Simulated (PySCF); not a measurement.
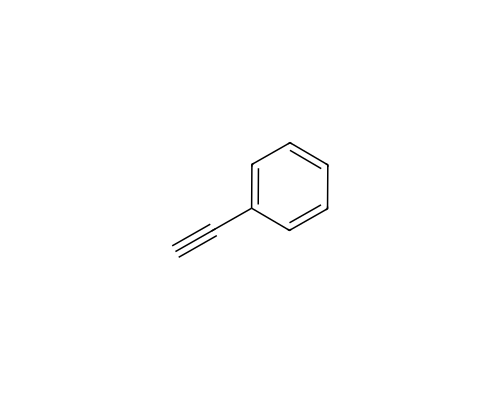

The drawing above gives the connectivity. Computed geometry: PBE0-D3(BJ)/def2-SVP optimisation. No frequency run is at hand to confirm it as a minimum.

What does the molecule look like in three dimensions?

It has 14 atoms: 8 carbon and 6 hydrogen (C8H6). Its SMILES string is `C#Cc1ccccc1`. Independent rings (smallest set): 1 of 6 members, 1 of them aromatic. Among its groups: alkyne. This geometry has C2v symmetry. All atoms lie on one plane. Coordination: 2 C linear; 6 C trigonal planar.

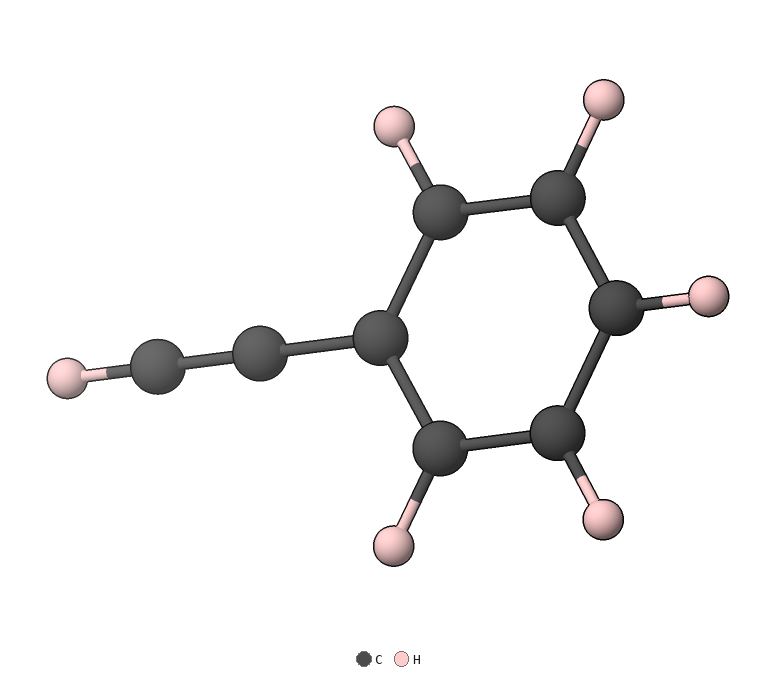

Timing: the PBE0-D3(BJ)/def2-SVP geometry optimisation behind this (14 atoms in its input) took 22 s (wall time) on one thread (processor not recorded).
